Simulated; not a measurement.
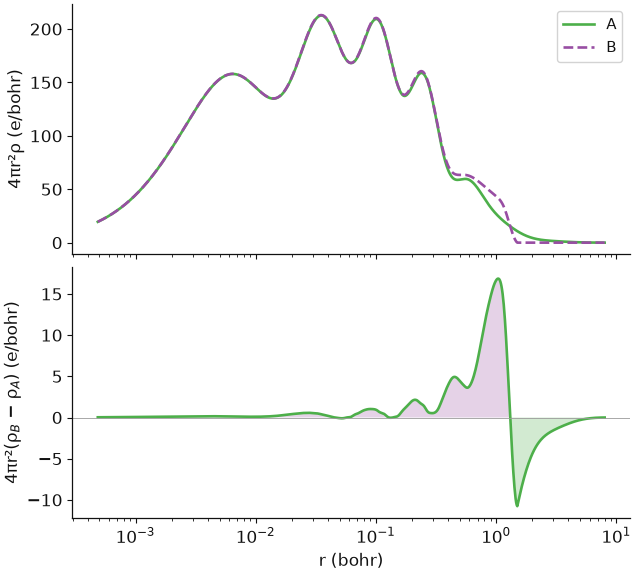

The neutral rutherfordium atom in [Rn] 5f14 6d2 7s2 was computed in two surroundings: the hard spherical wall at 1.5 bohr; the hard spherical wall at 8 bohr. Computed with the in-house radial solver: scalar-relativistic Kohn-Sham, PBE, spin-unpolarised, spherical densities, point nucleus.

The plot shows both radial densities and the radial density of run B less that of run A; on the logarithmic r axis, areas aren't charges.

### Which run is A and which is B? Where does the charge move?

A is the hard spherical wall at 8 bohr; B is the hard spherical wall at 1.5 bohr. B holds 9.2 electrons more than A where the difference is positive (most at r = 1.0 bohr) and 9.2 electrons fewer where it is negative (most at r = 1.5 bohr), with no net change. The tighter surroundings push the outer density inwards. The energy of B less that of A is 2345 eV.

Of two timed runs behind this, the shorter took 0.2 s of wall time and the longer 0.22 s, on one thread (processor not recorded).
